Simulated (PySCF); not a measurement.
Run report: C$_{5}$H$_{9}$N, NMR shielding calculation

C$_{5}$H$_{9}$N, computed with GIAO BLYP/def2-SVP NMR shielding, non-relativistic, IEF-PCM benzene (PySCF 2.14.0).

The geometry comes from this level: GFN2-xTB. It belongs to a series of runs on one base structure; here: solvent benzene; BLYP/def2-SVP. Figures and captions count atoms from 1; the log counts them from 0 in places.

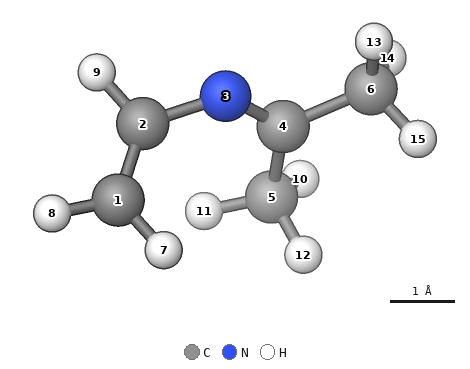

Fig. 1: The structure (ball-and-stick view, seen at an oblique angle; atoms are numbered from 1 in the order of the input). Bond lengths as drawn: C–C 1.33 to 1.50 Å, C–H 1.07 to 1.09 Å and C–N 1.26 to 1.37 Å.

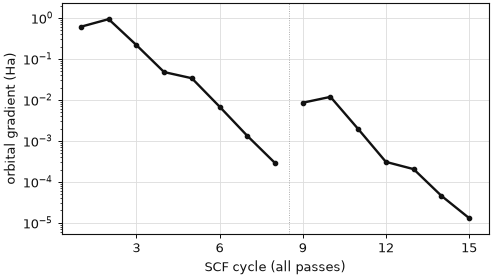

Fig. 2: Convergence of the self-consistent field: orbital gradient against the SCF cycle. The dotted line marks the change from a coarse to the final integration grid. The first 8 cycles use a coarse grid, the final grid takes over at cycle 9, and the field converges after 15 cycles in all.

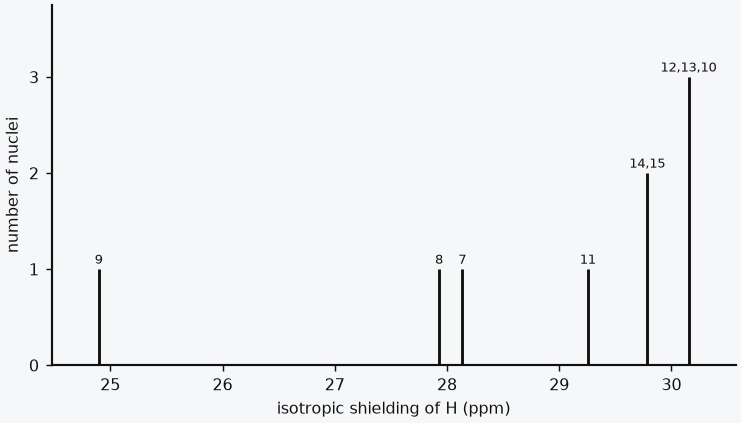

Fig. 3: Isotropic shieldings of the hydrogen nuclei in this fixed geometry, labelled by atom number; shielding grows to the right, so chemical shift grows to the left. The least shielded is H9 (24.9 ppm), the most shielded H10 (30.2 ppm).

The input that produced these results follows, with the program's output.

Input:
```
{"job": {"kind": "nmr", "xc": "BLYP", "basis": "def2-SVP", "solvent": "benzene", "pop": true}, "charge": 0, "multiplicity": 1}
C      2.380471    -0.601444     0.115589
C      1.634403     0.263878     0.795562
N      0.510754     0.896510     0.331548
C     -0.573299     0.376460    -0.044913
C     -0.922505    -1.083908     0.036516
C     -1.639484     1.272582    -0.593343
H      2.089323    -0.950520    -0.860687
H      3.326345    -0.942606     0.495119
H      1.962696     0.651158     1.753598
H     -1.913252    -1.210178     0.468321
H     -0.191056    -1.622786     0.634568
H     -0.935494    -1.511099    -0.965577
H     -1.269819     2.290195    -0.673340
H     -2.510726     1.258445     0.059948
H     -1.952772     0.921305    -1.574822
```

The first line tells a small driver script what to run in PySCF; the rest is the geometry in Å.

Launched with:
```bash
OMP_NUM_THREADS=1 python <driver script> task.json out
```

The program's output:
```
coarse grid: 12072 points
cycle   1  E = -250.1896729130  dE =  5.014e-01  |g| = 6.092e-01  |ddm| = 4.080e+00
cycle   2  E = -250.0572765536  dE =  1.324e-01  |g| = 9.337e-01  |ddm| = 1.888e+00
cycle   3  E = -250.2817108894  dE = -2.244e-01  |g| = 2.179e-01  |ddm| = 1.232e+00
cycle   4  E = -250.2928808628  dE = -1.117e-02  |g| = 4.770e-02  |ddm| = 2.231e-01
cycle   5  E = -250.2931061966  dE = -2.253e-04  |g| = 3.375e-02  |ddm| = 7.629e-02
cycle   6  E = -250.2934234651  dE = -3.173e-04  |g| = 6.847e-03  |ddm| = 4.319e-02
cycle   7  E = -250.2934353079  dE = -1.184e-05  |g| = 1.327e-03  |ddm| = 7.507e-03
cycle   8  E = -250.2934357958  dE = -4.879e-07  |g| = 2.881e-04  |ddm| = 1.914e-03
final grid: 115384 points
cycle   9  E = -250.3488750152  dE = -4.842e-05  |g| = 8.518e-03  |ddm| = 3.633e-02
cycle  10  E = -250.3488568902  dE =  1.813e-05  |g| = 1.185e-02  |ddm| = 2.383e-02
cycle  11  E = -250.3488943237  dE = -3.743e-05  |g| = 1.944e-03  |ddm| = 1.449e-02
cycle  12  E = -250.3488951641  dE = -8.404e-07  |g| = 3.066e-04  |ddm| = 1.801e-03
cycle  13  E = -250.3488951764  dE = -1.224e-08  |g| = 2.042e-04  |ddm| = 4.941e-04
cycle  14  E = -250.3488951877  dE = -1.131e-08  |g| = 4.568e-05  |ddm| = 2.488e-04
cycle  15  E = -250.3488951882  dE = -5.560e-10  |g| = 1.305e-05  |ddm| = 5.966e-05
converged SCF energy = -250.3488951882

GIAO shielding tensors (ppm)
atom      isotropic    diamagn.    paramagn.     s11        s22        s33       span
  0 C      103.477     253.994    -150.518     36.236    104.512    169.683    133.447
  1 C       52.796     253.747    -200.951    -43.879     66.486    135.782    179.661
  2 N      -73.392     323.445    -396.837   -302.030    -84.245    166.099    468.128
  3 C       33.012     259.053    -226.041    -31.678     -6.411    137.124    168.802
  4 C      171.111     252.211     -81.100    153.837    169.013    190.484     36.648
  5 C      160.141     250.393     -90.253    139.517    150.349    190.556     51.040
  6 H       28.136      35.757      -7.620     25.476     27.578     31.355      5.879
  7 H       27.929      29.886      -1.957     25.935     27.634     30.219      4.283
  8 H       24.897      30.491      -5.594     23.426     23.863     27.402      3.976
  9 H       30.181      31.200      -1.019     26.701     29.576     34.266      7.565
 10 H       29.255      34.102      -4.848     24.623     30.070     33.071      8.448
 11 H       30.134      32.528      -2.394     27.547     27.995     34.860      7.313
 12 H       30.141      30.682      -0.540     27.289     28.638     34.497      7.207
 13 H       29.766      29.899      -0.133     27.065     28.773     33.459      6.395
 14 H       29.804      30.892      -1.088     26.850     29.255     33.307      6.458
```

Key numbers:

| quantity | value |
| --- | --- |
| outcome | converged |
| total energy | −250.348895 hartree |
| HOMO | −4.79 eV |
| LUMO | −0.96 eV |
| dipole moment | 2.00 D |
| isotropic shielding, C | 33.0 to 171.1 ppm |
| isotropic shielding, N | −73.4 ppm |
| isotropic shielding, H | 24.9 to 30.2 ppm |
| hardware | 1 CPU thread, shared host |
| wall time | 21 s |
| peak memory | 0.65 GiB |

Remarks:

Settings chosen away from the usual ones: solvent benzene; BLYP/def2-SVP.

Hardware used: one thread of Intel Xeon Platinum 8375C. The machine was shared with other jobs.
